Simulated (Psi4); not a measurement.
# NSF3: single-point calculation

System: NSF3.
Method: r2SCAN/aug-cc-pVDZ, RKS (Psi4 1.11).

The geometry comes from this level: GFN2-xTB.

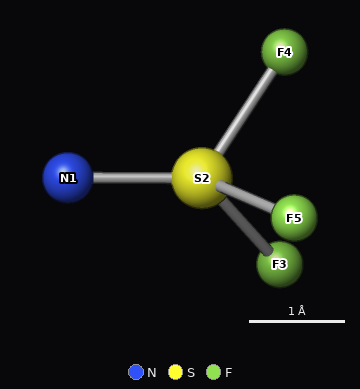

Fig. 1: The input geometry (ball-and-stick view, seen on its broad side; atoms are numbered from 1 in the order of the input). Bond lengths as drawn: F–S 1.62 Å and N–S 1.41 Å.

## Input file (input.in)
```
memory 1.6 GB

molecule m {
  0 1
  N     -0.358080    -0.004690     1.626160
  S     -0.053300    -0.000320     0.245520
  F      1.060160    -0.972240    -0.423820
  F     -1.148560    -0.328830    -0.906480
  F      0.499780     1.306070    -0.541380
  symmetry c1
}

set {
  basis aug-cc-pVDZ
  scf_type df
  level_shift 0.5
}

energy_value, wavefunction = energy("r2scan", return_wfn=True)
```

Machine: 1 thread of Intel Xeon @ 2.50GHz (Skylake/Cascade Lake), 16 GiB of memory available, shared host.

Launch command:
```bash
psi4 -i input.in -o input.out -n 1
```

## The program's output
```
Psi4 1.11 release

   => Loading Basis Set <=

    Name: AUG-CC-PVDZ
    Role: ORBITAL
    Keyword: BASIS

         ---------------------------------------------------------
                                   SCF
                              RKS Reference
                        1 Threads,   1525 MiB Core
         ---------------------------------------------------------

  ==> Geometry <==

    Molecular point group: c1
    Full point group: C1

    Geometry (in Angstrom), charge = 0, multiplicity = 1:

       Center              X                  Y                   Z               Mass
    ------------   -----------------  -----------------  -----------------  -----------------
         N           -0.368735794705    -0.004875359524     1.674114671126    14.003074004430
         S           -0.063955794705    -0.000505359524     0.293474671126    31.972071174400
         F            1.049504205295    -0.972425359524    -0.375865328874    18.998403162730
         F           -1.159215794705    -0.329015359524    -0.858525328874    18.998403162730
         F            0.489124205295     1.305884640476    -0.493425328874    18.998403162730

  Running in c1 symmetry.

  Rotational constants: A =      0.16068  B =      0.14498  C =      0.14489 [cm^-1]
  Rotational constants: A =   4816.97561  B =   4346.52462  C =   4343.66393 [MHz]
  Nuclear repulsion =  274.929477945859617

  Charge       = 0
  Multiplicity = 1
  Electrons    = 50
  Nalpha       = 25
  Nbeta        = 25

  ==> Algorithm <==

  SCF Algorithm Type is DF.
  DIIS enabled.
  MOM disabled.
  Fractional occupation disabled.
  Guess Type is SAD.
  Energy threshold   = 1.00e-06
  Density threshold  = 1.00e-06
  Integral threshold = 1.00e-12

  ==> Primary Basis <==

  Basis Set: AUG-CC-PVDZ
    Blend: AUG-CC-PVDZ
    Number of shells: 47
    Number of basis functions: 119
    Number of Cartesian functions: 129
    Spherical Harmonics?: true
    Max angular momentum: 2

  ==> DFT Potential <==

   => LibXC <=

    Version 7.1.2

   => Composite Functional: R2SCAN <=

    r2SCAN Meta-GGA XC Functional  (0.1021/acs.jpclett.0c02405)

    Deriv               =              1
    GGA                 =           TRUE
    Meta                =           TRUE

    Exchange Hybrid     =          FALSE
    MP2 Hybrid          =          FALSE

   => Exchange Functionals <=

    1.0000   XC_MGGA_X_R2SCAN

   => Correlation Functionals <=

    1.0000   XC_MGGA_C_R2SCAN

   => LibXC Density Thresholds  <==

    XC_MGGA_C_R2SCAN:  1.00E-15
    XC_MGGA_X_R2SCAN:  1.00E-11

   => Molecular Quadrature <=

    Radial Scheme          =       TREUTLER
    Pruning Scheme         =           NONE
    Nuclear Scheme         =       TREUTLER

    Blocking Scheme        =         OCTREE
    BS radius alpha        =              1
    Pruning alpha          =              1
    Radial Points          =             75
    Spherical Points       =            302
    Total Points           =         109929
    Total Blocks           =            888
    Max Points             =            256
    Max Functions          =            119
    Weights Tolerance      =       1.00E-15

   => Loading Basis Set <=

    Name: (AUG-CC-PVDZ AUX)
    Role: JKFIT
    Keyword: DF_BASIS_SCF

  ==> Integral Setup <==

  DFHelper Memory: AOs need 0.054 GiB; user supplied 0.282 GiB.
  SCF_SUBTYPE=INCORE selected. In-core MEM_DF algorithm will be used.
  Using in-core AOs.

  ==> MemDFJK: Density-Fitted J/K Matrices <==

    J tasked:                   Yes
    K tasked:                    No
    wK tasked:                   No
    Memory [MiB]:               288
    Algorithm:                 Core
    Schwarz Cutoff:           1E-12
    Mask sparsity (%):       0.0000
    Fitting Condition:        1E-10

   => Auxiliary Basis Set <=

  Basis Set: (AUG-CC-PVDZ AUX)
    Blend: AUG-CC-PVDZ-JKFIT
    Number of shells: 152
    Number of basis functions: 472
    Number of Cartesian functions: 554
    Spherical Harmonics?: true
    Max angular momentum: 3

  Cached 100.0% of DFT collocation blocks in 0.835 [GiB].

  Minimum eigenvalue in the overlap matrix is 8.3032023721E-04.
  Reciprocal condition number of the overlap matrix is 1.1985978919E-04.
    Using symmetric orthogonalization.

  ==> Pre-Iterations <==

  SCF Guess: Superposition of Atomic Densities via on-the-fly atomic UHF (no occupation information).

   -------------------------
    Irrep   Nso     Nmo
   -------------------------
     A        119     119
   -------------------------
    Total     119     119
   -------------------------

  ==> Iterations <==

                           Total Energy        Delta E     RMS |[F,P]|

   @DF-RKS iter SAD:  -752.32421247159505   -7.52324e+02   0.00000e+00
   @DF-RKS iter   1:  -751.79079070304601    5.33422e-01   8.26802e-03 ADIIS/DIIS
   @DF-RKS iter   2:  -747.82341720078807    3.96737e+00   2.05430e-02 ADIIS/DIIS/SHIFT
   @DF-RKS iter   3:  -750.66758526712658   -2.84417e+00   1.38453e-02 ADIIS/DIIS/SHIFT
   @DF-RKS iter   4:  -751.57897050462475   -9.11385e-01   9.20640e-03 ADIIS/DIIS
   @DF-RKS iter   5:  -752.19253291348821   -6.13562e-01   1.88243e-03 ADIIS/DIIS
   @DF-RKS iter   6:  -752.20509163816212   -1.25587e-02   7.73387e-04 ADIIS/DIIS
   @DF-RKS iter   7:  -752.20860785882951   -3.51622e-03   7.26741e-05 DIIS
   @DF-RKS iter   8:  -752.20864137402748   -3.35152e-05   1.14327e-05 DIIS
   @DF-RKS iter   9:  -752.20864199698440   -6.22957e-07   5.64298e-06 DIIS
   @DF-RKS iter  10:  -752.20864218518864   -1.88204e-07   1.93914e-06 DIIS
   @DF-RKS iter  11:  -752.20864220400176   -1.88131e-08   6.38848e-07 DIIS
  Energy and wave function converged.

  ==> Post-Iterations <==

   Electrons on quadrature grid:
      Ntotal   =   49.9999755459 ; deviation = -2.445e-05

    Orbital Energies [Eh]
    ---------------------

    Doubly Occupied:

       1A    -88.876833     2A    -24.597600     3A    -24.597505
       4A    -24.597166     5A    -14.237221     6A     -8.144855
       7A     -6.089412     8A     -6.089407     9A     -6.089138
      10A     -1.297894    11A     -1.227869    12A     -1.227566
      13A     -0.966929    14A     -0.709706    15A     -0.593976
      16A     -0.593860    17A     -0.500720    18A     -0.479162
      19A     -0.479004    20A     -0.440660    21A     -0.440522
      22A     -0.426826    23A     -0.398406    24A     -0.332686
      25A     -0.332606

    Virtual:

      26A     -0.133743    27A     -0.039556    28A     -0.039378
      29A      0.035043    30A      0.055454    31A      0.059193
      32A      0.059197    33A      0.120271    34A      0.143777
      35A      0.153498    36A      0.153505    37A      0.179279
      38A      0.179353    39A      0.230749    40A      0.236554
      41A      0.236699    42A      0.274726    43A      0.277835
      44A      0.279165    45A      0.279211    46A      0.297086
      47A      0.297394    48A      0.301108    49A      0.336830
      50A      0.402768    51A      0.402819    52A      0.455407
      53A      0.455741    54A      0.528943    55A      0.562386
      56A      0.635715    57A      0.635723    58A      0.702898
      59A      0.702991    60A      0.811450    61A      0.811622
      62A      0.831240    63A      0.831798    64A      0.831877
      65A      0.959020    66A      0.959328    67A      0.980704
      68A      1.042682    69A      1.044769    70A      1.044951
      71A      1.105315    72A      1.117309    73A      1.184433
      74A      1.184601    75A      1.297907    76A      1.298034
      77A      1.308097    78A      1.327314    79A      1.327323
      80A      1.365853    81A      1.372197    82A      1.372579
      83A      1.422621    84A      1.440368    85A      1.440667
      86A      1.463573    87A      1.538118    88A      1.654550
      89A      1.654774    90A      1.763912    91A      1.764860
      92A      1.821030    93A      1.939541    94A      2.016142
      95A      2.016811    96A      2.250711    97A      2.294422
      98A      2.294614    99A      2.359016   100A      2.359423
     101A      2.869125   102A      2.942194   103A      2.943579
     104A      3.019644   105A      4.408190   106A      4.408515
     107A      4.416696   108A      4.472507   109A      4.482827
     110A      4.482960   111A      4.526364   112A      4.526625
     113A      4.548655   114A      4.594218   115A      4.594354
     116A      4.649047   117A      4.713727   118A      4.759797
     119A      4.759959

    Final Occupation by Irrep:
              A
    DOCC [    25 ]
    NA   [    25 ]
    NB   [    25 ]

  @DF-RKS Final Energy:  -752.20864220400176

   => Energetics <=

    Nuclear Repulsion Energy =            274.9294779458596167
    One-Electron Energy =               -1585.8836106836624822
    Two-Electron Energy =                 622.5119365844451522
    DFT Exchange-Correlation Energy =     -63.7664460506440562
    Empirical Dispersion Energy =           0.0000000000000000
    VV10 Nonlocal Energy =                  0.0000000000000000
    Total Energy =                       -752.2086422040017624

Computation Completed

Properties will be evaluated at   0.000000,   0.000000,   0.000000 [a0]

Properties computed using the SCF density matrix

 Multipole Moments:

 ------------------------------------------------------------------------------------
     Multipole            Electronic (a.u.)      Nuclear  (a.u.)        Total (a.u.)
 ------------------------------------------------------------------------------------

 L = 1.  Multiply by 2.5417464519 to convert [e a0] to [Debye]
 Dipole X            :          0.4589616           -0.3585372            0.1004244
 Dipole Y            :          0.0066910           -0.0041914            0.0024997
 Dipole Z            :         -2.0777825            1.6328246           -0.4449580
 Magnitude           :                                                    0.4561566

 ------------------------------------------------------------------------------------

	total time  =         14 seconds =       0.23 minutes

    Psi4 run time: 0:00:13.92
```

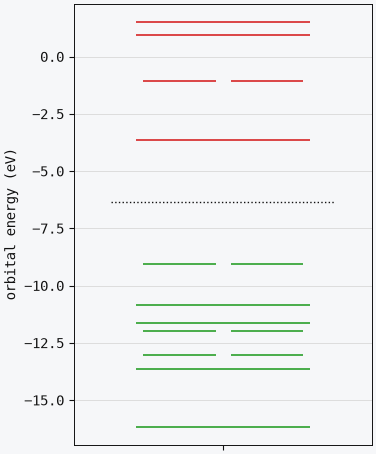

Fig. 2: Orbital energies near the frontier; the dotted line parts filled from empty levels, and levels within 0.02 eV of each other stand side by side. Highest filled −9.05 eV, lowest empty −3.64 eV, 5.41 eV apart.

## Key numbers

- outcome: converged
- total energy: −752.208642 hartree
- basis functions: 119
- HOMO: −9.05 eV
- LUMO: −3.64 eV
- dipole moment: 1.16 D
- wall time: 16 s
- peak memory: 1.1 GiB
